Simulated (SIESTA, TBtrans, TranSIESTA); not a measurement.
# Transport through Rh chain with one bond drawn out by 2.0 Å, part 2 of 4

Wanted: T(E) and the current-voltage curve of Rh chain with one bond drawn out by 2.0 Å. The current runs along the third cell vector; the first and last atoms are layers of the leads.

SIESTA 5.4.2, TranSIESTA 5.4.2 and TBtrans 5.4.2; PBE, numerical atomic orbitals (SZP), PseudoDojo norm-conserving files converted to PSML; Green functions with half-infinite leads (the session's first sound run).

So far. Step 2 (One principal layer of the lead): SIESTA lists orbital radii in bohr. The longest on the lead's atoms, 7.30 bohr, is 3.86 Å, so two such orbitals overlap up to 7.72 Å; the nearest atoms of layers two apart are 11.50 Å apart. The projectors of the pseudopotentials let the Hamiltonian reach a little farther than the overlap. Step 3 (The junction at zero bias, case first run): The open region is not held to a fixed charge; it ends 0.024 electron under neutrality, which is small.

### Step 4. Transmission at zero bias, case first run

This step: PBE, numerical atomic orbitals (SZP), PseudoDojo norm-conserving files converted to PSML; open system by non-equilibrium Green functions (TBtrans 5.4.2).

T(E) comes from the Green function of the saved Hamiltonian with both leads attached, energy by energy.

The input, TBT.fdf:

```
TS.Voltage 0 eV
%block TBT.k
  1 0 0 0.0
  0 1 0 0.0
  0 0 1 0.0
%endblock TBT.k
%block TBT.Contour.line
  from -2.0125 eV to 2.0125 eV
  delta 0.025 eV
  method mid-rule
%endblock TBT.Contour.line
TBT.T.Bulk true
TBT.DOS.Gf true
TBT.T.Eig 3
TBT.Elecs.Eta 0.0001 eV
TBT.DOS.A true
TBT.Current.Orb true
%include DEV.fdf
```

Command:

```
$ OMP_NUM_THREADS=1 mpirun -n 4 tbtrans TBT.fdf > main.tbt0.out
```

The program printed:

```text
[set-up: chosen lines alone; mixer, timer, moment and ruler lines and repeats of a warning are left out throughout]
                           *  WELCOME TO TBtrans  *
reinit: Reading from file TBT.fdf
reinit: System Label: DEV
tbt: Number of transport k-points = 1
tbt: Electronic temperature (reference)             =  300.0000 K
tbt: No applied bias
tbt:           >> Electrodes <<
tbt: >> Left
tbt:   Chemical shift                               =    0.000000 eV
tbt:   Electronic temperature                       =  300.000000 K
tbt:   Electrode self-energy imaginary Eta          =  0.1000E-03 eV
tbt: >> Right
tbt:   Chemical shift                               =    0.000000 eV
tbt:   Electronic temperature                       =  300.000000 K
tbt:   Electrode self-energy imaginary Eta          =  0.1000E-03 eV
ts:              >> TBtrans contour <<
 Left principal cell is perfect!
 Right principal cell is perfect!
Region (4): [A]-device
  [ 5 -- 8 ]
  [ 1 -- 4 ]
  [ 5 -- 7 ]
  [ 9 -- 12 ]
  [ 6 -- 8 ]
Region (3): [TRI] device region
tbt: [memory] sum of electrode and sparse: 503.172 kB
tbt: Estimated file size of DEV.TBT.nc: 1.229 MB
[...]
Currents (ensure entire Fermi function window):
Left -> Right, V [V] / I [A]:  0.00000     V /  0.00000     A
Left -> Right, V [V] / P [W]:  0.00000     V /  0.00000     W
```

Run time: 1.9 s. Hardware: 4 MPI ranks of Arm Neoverse N1, shared host; peak memory 0.18 GiB.

This step gave:

```yaml
transmission_at_the_fermi_level: 0.4045
open_channels_of_the_lead: 5.990
conductance: 0.4045 G₀
thermopower: -4.494 μV/K
```

One spin. Table of transmission by energy, zero at the Fermi level:

```
energy (eV)  transmission
    -2.0000        0.0166
    -1.7500        0.0204
    -1.5000        0.0257
    -1.2500        0.0380
    -1.0000         0.181
    -0.7500         0.234
    -0.5000         0.286
    -0.2500         0.343
     0.0000         0.405
     0.2500         0.467
     0.5000         0.526
     0.7500         0.578
     1.0000         0.622
     1.2500         0.665
     1.5000         0.716
     1.7500         0.767
     2.0000         0.815
```

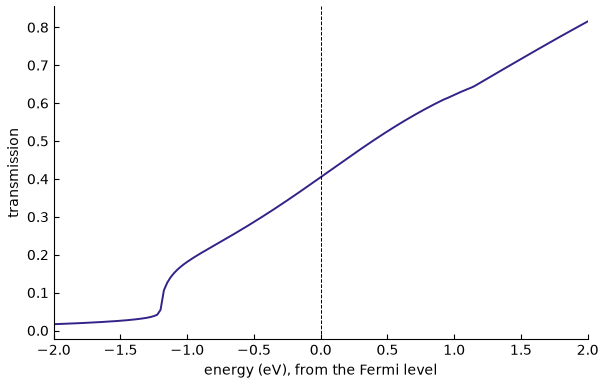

Transmission against energy.

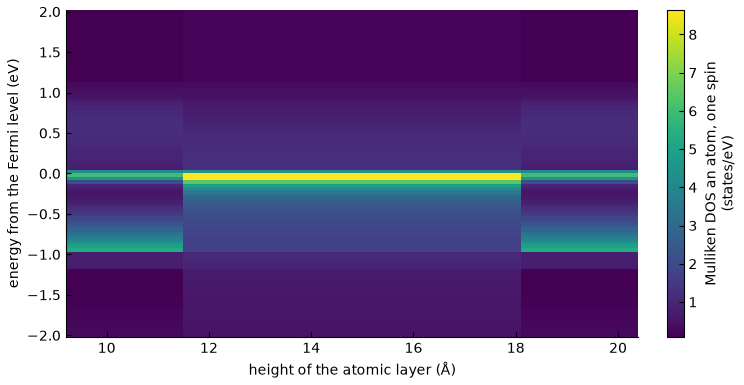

Mulliken DOS an atom, one spin over height of the atomic layer and energy from the Fermi level.

One spin. Open channels of the lead against energy, zero at the Fermi level:

```csv
energy (eV),open channels of the lead
-2.000,3.00
-1.800,3.00
-1.600,3.00
-1.400,3.00
-1.200,3.26
-1.000,4.00
-0.800,5.99
-0.600,6.00
-0.400,6.00
-0.200,5.99
0.000,5.99
0.200,4.00
0.400,4.00
0.600,4.00
0.800,4.00
1.000,3.00
1.200,1.000
1.400,1.000
1.600,1.000
1.800,1.000
2.000,1.000
```

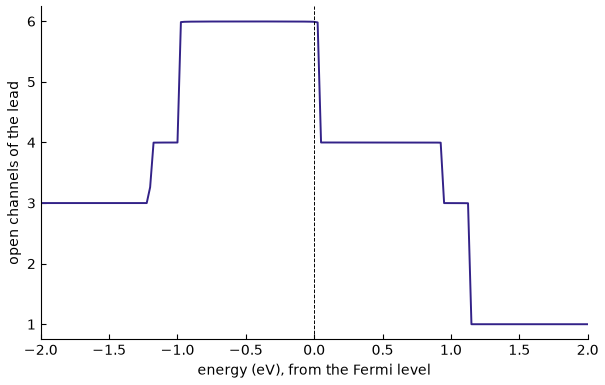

Open channels of the lead against energy.

The density of states, device has structure finer than the step of the table below, so its rows give means over 0.2 eV, whole bins alone (the curve runs from -2 to 2 eV). Peaks (eV: height): -0.95: 13.9, -0.03: 30.6.

One spin; device region. Table of density of states, device by energy, zero at the Fermi level; means over each step:

```csv
energy (eV),"density of states, device (states/eV)"
-1.8,1.49
-1.6,1.45
-1.4,1.45
-1.2,2.27
-1.0,7.87
-0.8,11.1
-0.6,8.18
-0.4,6.96
-0.2,10.1
0.0,17.9
0.2,4.24
0.4,4.34
0.6,4.11
0.8,3.34
1.0,1.74
1.2,0.584
1.4,0.475
1.6,0.462
1.8,0.452
```

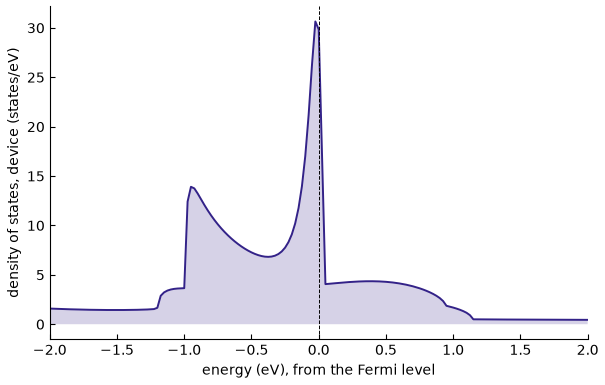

Density of states, device, plotted against energy.

Table of eigenchannel transmission by energy, zero at the Fermi level:

```
energy (eV)  channel 1  channel 2 = channel 3
     -2.000     0.0166                 9.3e-8
     -1.500     0.0255                 1.0e-4
     -1.000      0.180                 7.0e-4
     -0.500      0.281                0.00265
      0.000      0.391                0.00636
      0.500      0.506                0.00904
      1.000      0.613                0.00425
      1.500      0.716                9.4e-12
      2.000      0.815                3.3e-12
```

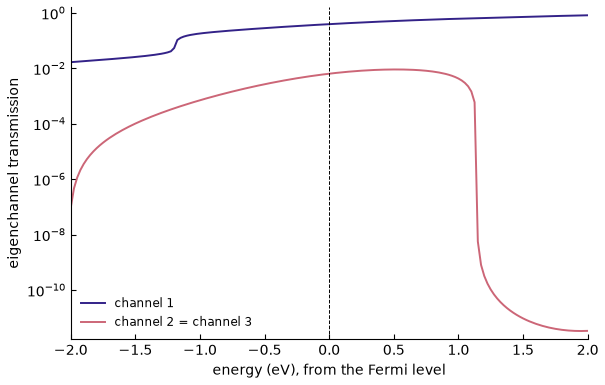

Eigenchannel transmission against energy.

The conductance is 0.405 G0. By hand: With G0 = 2e²/h = 77.48 µS, G = 0.405 × 77.48 µS = 31.3 µS, a resistance of 31.9 kΩ.

### Step 5. The open system under bias, bias 0.25 V

This step: PBE, numerical atomic orbitals (SZP), PseudoDojo norm-conserving files converted to PSML; open system by non-equilibrium Green functions (TranSIESTA 5.4.2).

The lower lead's level is set to +0.125 eV and the upper one's to -0.125 eV. The run starts from the density of the voltage before, since a large jump in bias often fails to converge.

The input, DEV.fdf:

```
SystemLabel DEV
NumberOfAtoms 12
NumberOfSpecies 1
%block ChemicalSpeciesLabel
  1 45 Rh
%endblock ChemicalSpeciesLabel
LatticeConstant 1.0 Ang
%block LatticeVectors
  9.000000 0.000000 0.000000
  0.000000 9.000000 0.000000
  0.000000 0.000000 29.600000
%endblock LatticeVectors
AtomicCoordinatesFormat Ang
%block AtomicCoordinatesAndAtomicSpecies
  4.500000 4.500000 1.150000 1
  4.500000 4.500000 3.450000 1
  4.500000 4.500000 5.750000 1
  4.500000 4.500000 8.050000 1
  4.500000 4.500000 10.350000 1
  4.500000 4.500000 12.650000 1
  4.500000 4.500000 16.950000 1
  4.500000 4.500000 19.250000 1
  4.500000 4.500000 21.550000 1
  4.500000 4.500000 23.850000 1
  4.500000 4.500000 26.150000 1
  4.500000 4.500000 28.450000 1
%endblock AtomicCoordinatesAndAtomicSpecies
XC.Functional GGA
XC.Authors PBE
PAO.BasisSize SZP
PAO.EnergyShift 0.01 Ry
PAO.SplitNorm 0.15
Mesh.Cutoff 300 Ry
ElectronicTemperature 300 K
Spin non-polarized
MaxSCFIterations 120
SCF.MustConverge true
SCF.DM.Tolerance 0.002
SCF.H.Tolerance 0.03 eV
TS.SCF.DM.Tolerance 0.0001
TS.SCF.H.Tolerance 3.675e-04 Ry
SCF.Mixer.Method Pulay
SCF.Mixer.Weight 0.1
SCF.Mixer.History 4
WriteMullikenPop 1
%block kgrid.MonkhorstPack
  1 0 0 0.0
  0 1 0 0.0
  0 0 6 0.0
%endblock kgrid.MonkhorstPack
%block TS.Elecs
  Left
  Right
%endblock TS.Elecs
%block TS.Elec.Left
  HS ELEC.TSHS
  DM-init bulk
  chemical-potential Left
  semi-inf-direction -A3
  electrode-position 1
  bulk true
  Eta 0.0001 eV
  Out-of-core true
  tbt.Out-of-core false
%endblock TS.Elec.Left
%block TS.Elec.Right
  HS ELEC.TSHS
  DM-init bulk
  chemical-potential Right
  semi-inf-direction +A3
  electrode-position end -1
  bulk true
  Eta 0.0001 eV
  Out-of-core true
  tbt.Out-of-core false
%endblock TS.Elec.Right
%block TS.ChemPots
  Left
  Right
%endblock TS.ChemPots
%block TS.ChemPot.Left
  mu V/2
  contour.eq
    begin
      C-Left
      T-Left
    end
%endblock TS.ChemPot.Left
%block TS.Contour.C-Left
  part circle
  from -100.0 eV + V/2 to -10 kT + V/2
  points 40
  method g-legendre
%endblock TS.Contour.C-Left
%block TS.Contour.T-Left
  part tail
  from prev to inf
  points 10
  method g-fermi
%endblock TS.Contour.T-Left
%block TS.ChemPot.Right
  mu -V/2
  contour.eq
    begin
      C-Right
      T-Right
    end
%endblock TS.ChemPot.Right
%block TS.Contour.C-Right
  part circle
  from -100.0 eV - V/2 to -10 kT - V/2
  points 40
  method g-legendre
%endblock TS.Contour.C-Right
%block TS.Contour.T-Right
  part tail
  from prev to inf
  points 10
  method g-fermi
%endblock TS.Contour.T-Right
TS.Elecs.Neglect.Principal true
TS.Contours.Eq.Pole 2.5 eV
%block TS.Contours.nEq
  neq
%endblock TS.Contours.nEq
%block TS.Contour.nEq.neq
  part line
  from -|V|/2 - 5 kT to |V|/2 + 5 kT
  delta 0.02 eV
  method mid-rule
%endblock TS.Contour.nEq.neq
SaveElectrostaticPotential true
DM.UseSaveDM true
SolutionMethod transiesta
TS.Voltage 0.25 eV
TS.SCF.dQ.Converge false
TS.Contours.nEq.Eta 0.005 eV
```

Command:

```
$ OMP_NUM_THREADS=1 mpirun -n 4 siesta DEV.fdf > main.scf0.25.out
```

The program printed:

```text
[set-up: chosen lines alone; mixer, timer, moment and ruler lines and repeats of a warning are left out throughout]
                           *  WELCOME TO SIESTA  *
reinit: Reading from file DEV.fdf
reinit: System Label: DEV
Semicore shell(s) with  8 electrons included in the valence for Rh
# WARNING: This information might be incomplete!
siesta: System type = chain
initatomlists: Number of atoms, orbitals, and projectors:     12   156   216
redata: Spin configuration                          = none
redata: Mesh Cutoff                                 =   300.0000 Ry
redata: Max. number of SCF Iter                     =      120
Total number of electrons:   204.000000
siesta: k-grid: Number of k-points = 4
ts: Voltage                                         =    0.2500 Volts
ts: Electronic temperature                          =  300.000000 K
ts: Solution method                                 =    BTD
ts:           >> Electrodes <<
ts: >> Left
ts:   Semi-infinite direction for electrode         = negative wrt. E3
ts:   Chemical shift                                =    0.125000 eV
ts:   Electronic temperature                        =  300.000000 K
ts:   Bulk H, S in electrode region                 =    T
ts: >> Right
ts:   Semi-infinite direction for electrode         = positive wrt. E3
ts:   Chemical shift                                =   -0.125000 eV
ts:   Electronic temperature                        =  300.000000 K
ts:   Bulk H, S in electrode region                 =    T
ts:            >> Residual contour <<
ts:    Number of poles                              =   16
ts:    Number of poles                              =   16
ts:          >> Equilibrium contour <<
ts:         >> non-Equilibrium contour <<
 Left principal cell is perfect!
 Right principal cell is perfect!
Attempting to read DM, EDM from TSDE file... Succeeded...
                     *  WELCOME TO TRANSIESTA  *
InitMesh: MESH = 96 x 96 x 320 = 2949120
InitMesh: Mesh cutoff (required, used) =   300.000   314.456 Ry
[...]
transiesta: Charge distribution, target =    204.00000
Total charge                  [Q]  :    203.97625
Device                        [D]  :     67.13620
Left                          [E1] :    67.24546
Left                 / device [C1] :     0.79730
Right                         [E2] :    67.24546
Right                / device [C2] :     0.79730
Other                         [O]  :      0.75454
Excess charge                [dQ]  : -2.37455E-02
ts-q:         D        E1        C1        E2        C2         dQ
ts-q:    65.777    67.245     0.795    67.245     0.785 -0.140E+01
[...]
iscf     Eharris(eV)        E_KS(eV)     FreeEng(eV)     dDmax    Ef(eV) dHmax(eV)
ts-scf:    1   -48192.202513   -48277.652956   -48277.652956  0.723016 -4.281704 36.867257
ts-q:    66.006    67.245     0.612    67.245     0.647 -0.149E+01
ts-scf:    2   -47125.807966   -47977.433639   -47977.433639  1.560786 -4.281704 80.688418
ts-q:    75.817    67.245     0.713    67.245     0.679  0.845E+01
ts-scf:    3   -47682.070029   -48194.280859   -48194.280859  1.590466 -4.281704 76.798854
ts-q:    71.240    67.245     0.800    67.245     0.729  0.401E+01
ts-scf:    4   -48372.242208   -48286.190788   -48286.190788  0.447814 -4.281704 51.071933
ts-q:    64.272    67.245     0.783    67.245     0.787 -0.291E+01
ts-scf:    5   -47925.480036   -48212.071980   -48212.071980  1.507776 -4.281704 68.696561
ts-q:    47.470    67.245     0.692    67.245     0.124 -0.205E+02
ts-scf:    6   -44440.688641   -47187.365564   -47187.365564  1.985405 -4.281704205.120614
ts-q:    71.475    67.245     0.788    67.245     0.788  0.430E+01
ts-scf:    7   -47632.144085   -48292.539471   -48292.539471  1.998502 -4.281704 45.555034
ts-q:    69.221    67.245     0.792    67.245     0.824  0.208E+01
ts-scf:    8   -48344.666227   -48319.804665   -48319.804665  0.270015 -4.281704 21.630211
ts-q:    66.421    67.245     0.796    67.245     0.824 -0.714E+00
ts-scf:    9   -48285.771149   -48316.623630   -48316.623630  0.304721 -4.281704 11.155674
ts-q:    69.471    67.245     0.791    67.245     0.817  0.233E+01
ts-scf:   10   -48271.133146   -48316.360776   -48316.360776  0.307545 -4.281704 27.609550
ts-q:    63.665    67.245     0.801    67.245     0.820 -0.347E+01
ts-scf:   11   -48080.008550   -48270.937684   -48270.937684  0.753166 -4.281704 37.636910
ts-q:    68.043    67.245     0.796    67.245     0.810  0.894E+00
[... further lines left out ...]
ts-q:    67.137    67.245     0.795    67.245     0.799 -0.230E-01
ts-scf:   47   -48320.936788   -48320.930992   -48320.930992  0.000594 -4.281704  0.009260
ts-q:    67.137    67.245     0.795    67.245     0.799 -0.238E-01
ts-scf:   48   -48320.927741   -48320.929440   -48320.929440  0.000228 -4.281704  0.005305
ts-q:    67.135    67.245     0.795    67.245     0.799 -0.254E-01
ts-scf:   49   -48320.924419   -48320.927078   -48320.927078  0.000435 -4.281704  0.025929
ts-q:    67.136    67.245     0.795    67.245     0.799 -0.240E-01
ts-scf:   50   -48320.935406   -48320.931135   -48320.931135  0.000359 -4.281704  0.004350
ts-q:    67.137    67.245     0.795    67.245     0.799 -0.236E-01
ts-scf:   51   -48320.931108   -48320.931084   -48320.931084  0.000114 -4.281704  0.004602
ts-q:    67.137    67.245     0.795    67.245     0.799 -0.230E-01
ts-scf:   52   -48320.937247   -48320.934090   -48320.934090  0.000384 -4.281704  0.017806
ts-q:    67.137    67.245     0.795    67.245     0.799 -0.232E-01
ts-scf:   53   -48320.931177   -48320.932676   -48320.932676  0.000225 -4.281704  0.008785
ts-q:    67.137    67.245     0.795    67.245     0.799 -0.239E-01
ts-scf:   54   -48320.927980   -48320.930393   -48320.930393  0.000181 -4.281704  0.002242
ts-q:    67.136    67.245     0.795    67.245     0.799 -0.241E-01
ts-scf:   55   -48320.927861   -48320.929139   -48320.929139  0.000227 -4.281704  0.010495
ts-q:    67.137    67.245     0.795    67.245     0.799 -0.239E-01
ts-scf:   56   -48320.931234   -48320.930179   -48320.930179  0.000173 -4.281704  0.004001
ts-q:    67.137    67.245     0.795    67.245     0.799 -0.235E-01
ts-scf:   57   -48320.931690   -48320.930906   -48320.930906  0.000103 -4.281704  0.002736
ts-q:    67.137    67.245     0.795    67.245     0.799 -0.238E-01
ts-scf:   58   -48320.928652   -48320.929801   -48320.929801  0.000062 -4.281704  0.001479
SCF Convergence by DM+H criterion
max |DM_out - DM_in|         :     0.0000616239
max |H_out - H_in|      (eV) :     0.0014790868
     Q(TS) - Q(dev)          :    -0.0237930349
SCF cycle converged after 58 iterations
[...]
siesta: E_KS(eV) =           -38231.7591
[...]
Max    1.319982    constrained
[...]
Max    1.113084    constrained
[...]
transiesta: Charge distribution, target =    204.00000
Total charge                  [Q]  :    203.97621
Device                        [D]  :     67.13662
Left                          [E1] :    67.24546
Left                 / device [C1] :     0.79481
Right                         [E2] :    67.24546
Right                / device [C2] :     0.79932
Other                         [O]  :      0.75454
Excess charge                [dQ]  : -2.37930E-02
[...]
siesta: Final energy (eV):
siesta:  Band Struct. =   -6168.383549
siesta:       Kinetic =   12855.974342
siesta:       Hartree =   29895.209265
siesta:         Edftu =       0.000000
siesta:       Eso     =       0.000000
siesta:    Ext. field =       0.000000
siesta:         Exch. =   -5817.118909
siesta:         Corr. =    -351.372080
siesta:     Bulk bias =       0.000000
siesta:   Exch.-corr. =   -6168.490989
siesta:  Ion-electron =  -73709.049310
siesta:       Ion-ion =   -1105.402376
siesta:       Ekinion =       0.000000
siesta: D3 dispersion =       0.000000
siesta:         Total =  -38231.759069
ts:         E-dN  =       0.088665
ts:     Band Stru =   -2049.944527
ts:       Kinetic =    4294.228814
ts:      Ion-elec =  -75236.474515
ts:         Total =  -48320.929801
siesta:         Fermi =      -4.281704
siesta: Atomic forces (eV/Ang):
siesta:      1    0.000000    0.000000   -0.068208
siesta:      2   -0.000000    0.000000    0.024901
siesta:      3    0.000000   -0.000000    0.055428
siesta:      4   -0.000000   -0.000000    1.319982
siesta:      5   -0.000000    0.000000   -0.365707
siesta:      6    0.000000    0.000000   -1.113084
siesta:      7   -0.000000    0.000000    1.092588
siesta:      8    0.000000   -0.000000    0.266835
siesta:      9    0.000000    0.000000   -1.165174
siesta:     10    0.000000   -0.000000    0.007305
siesta:     11    0.000000    0.000000   -0.020890
siesta:     12   -0.000000   -0.000000   -0.089898
siesta: ----------------------------------------
siesta:    Tot    0.000000    0.000000   -0.055922
[...]
WARNING: BASIS_ENTHALPY and BASIS_HARRIS_ENTHALPY files are deprecated. They will be removed in future releases.
[...]
Mulliken Atomic Populations:
Atom #   charge [q] valence [e]  Species
     1    -0.000000   17.000000  Rh
     2    -0.000003   17.000003  Rh
     3    -0.001255   17.001255  Rh
     4    -0.018877   17.018877  Rh
     5    -0.111683   17.111683  Rh
     6     0.130075   16.869925  Rh
     7     0.150464   16.849536  Rh
     8    -0.102543   17.102543  Rh
     9    -0.021880   17.021880  Rh
    10    -0.000506   17.000506  Rh
    11    -0.000001   17.000001  Rh
    12     0.000000   17.000000  Rh
--------------------
 Total     0.023793
[...]
dhscf: Vacuum level (max, mean) =    0.207960   -0.073434 eV
[...]
Job completed
Job completed
```

Run time: 66 s. Hardware: 4 MPI ranks; peak memory 1 GiB.

This step gave:

```
excess charge of the open region : -0.0238 e
```

Electrostatic, mean over the points within 1.5 Å of the atoms' projections. Potential energy less that at 0 V, bias 0.25 V against z:

```csv
z (Å),"potential energy less that at 0 V, bias 0.25 V (eV)"
0,0.125
2,0.118
4,0.112
6,0.109
8,0.113
10,0.109
12,0.111
14,0.0624
16,-0.0909
18,-0.0965
20,-0.108
22,-0.114
24,-0.110
26,-0.114
28,-0.120
```

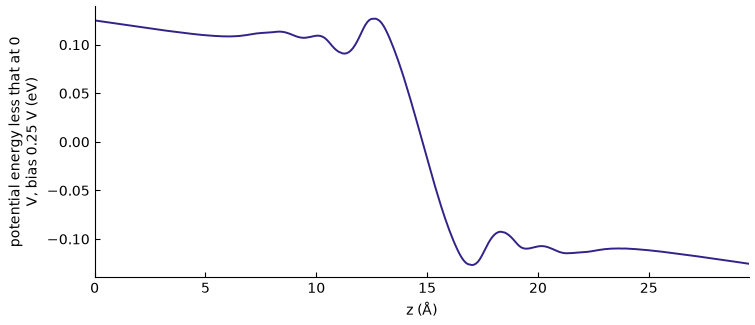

Potential energy less that at 0 V, bias 0.25 V, plotted against z.

The open region is not held to a fixed charge; it ends 0.024 electron under neutrality, which is small.

### Step 6. Transmission and current under bias, bias 0.25 V

This step: PBE, numerical atomic orbitals (SZP), PseudoDojo norm-conserving files converted to PSML; open system by non-equilibrium Green functions (TBtrans 5.4.2).

The transmission is formed anew from the Hamiltonian under bias, and the current is its integral weighted by the difference of the leads' Fermi functions.

Edit TBT.fdf of step 4 so:

```diff
@@ -1,2 +1,2 @@
-TS.Voltage 0 eV
+TS.Voltage 0.25 eV
 %block TBT.k
```

Command:

```
$ OMP_NUM_THREADS=1 mpirun -n 4 tbtrans TBT.fdf > main.tbt0.25.out
```

The program printed:

```text
[set-up: chosen lines alone; mixer, timer, moment and ruler lines and repeats of a warning are left out throughout]
                           *  WELCOME TO TBtrans  *
reinit: Reading from file TBT.fdf
reinit: System Label: DEV
tbt: Number of transport k-points = 1
tbt: Electronic temperature (reference)             =  300.0000 K
tbt: Voltage                                        =    0.2500 Volts
tbt:           >> Electrodes <<
tbt: >> Left
tbt:   Chemical shift                               =    0.125000 eV
tbt:   Electronic temperature                       =  300.000000 K
tbt:   Electrode self-energy imaginary Eta          =  0.1000E-03 eV
tbt: >> Right
tbt:   Chemical shift                               =   -0.125000 eV
tbt:   Electronic temperature                       =  300.000000 K
tbt:   Electrode self-energy imaginary Eta          =  0.1000E-03 eV
ts:              >> TBtrans contour <<
 Left principal cell is perfect!
 Right principal cell is perfect!
Region (4): [A]-device
  [ 5 -- 8 ]
  [ 1 -- 4 ]
  [ 5 -- 7 ]
  [ 9 -- 12 ]
  [ 6 -- 8 ]
Region (3): [TRI] device region
tbt: [memory] sum of electrode and sparse: 503.172 kB
tbt: Estimated file size of DEV.TBT.nc: 1.229 MB
[...]
Currents (ensure entire Fermi function window):
Left -> Right, V [V] / I [A]: 0.250000     V / 0.390734E-05 A
Left -> Right, V [V] / P [W]: 0.250000     V / -.470628E-06 W
```

It took 1.9 s on 4 MPI ranks; peak memory 0.19 GiB.

This step gave:

```
transmission at the Fermi level : 0.4033
current                         : 7.81e-6 A, both spins
```

One spin; bias 0.25 V. The transmission by energy, zero at the mean Fermi level:

```csv
energy (eV),transmission
-2.000,0.0166
-1.500,0.0259
-1.000,0.184
-0.500,0.287
0.000,0.403
0.500,0.525
1.000,0.618
1.500,0.717
2.000,0.816
```

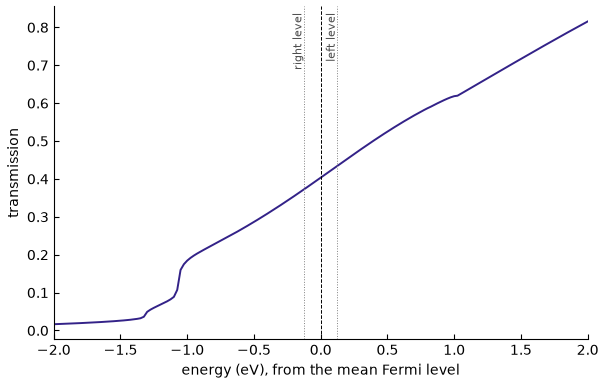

Transmission against energy.

The current is 7.81 μA for both spins, so I/V is 0.403 G0. TBtrans prints one spin, half of that. By hand: Landauer's sum over the window from -0.125 to 0.125 eV: T at five even points is 0.373, 0.388, 0.403, 0.419, 0.435, Simpson's rule gives a mean of 0.403, and I ≈ 77.48 µS × 0.403 × 0.25 V = 7.81 μA, with sharp Fermi edges.

(Continued in part 3 of 4.)

[Logs are printed without paths, hosts, clocks, repeated set-up lines and the standing remarks that a program may print on its own settings, such as how far it seeks lower states.]

[Hosts, paths, dates, database ids (printed as entryN), source tags and the programs' standing remarks are cut or masked in the printed files.]

[The hand estimate by Mott's formula is printed only where it lies within 25 % of the full integral.]
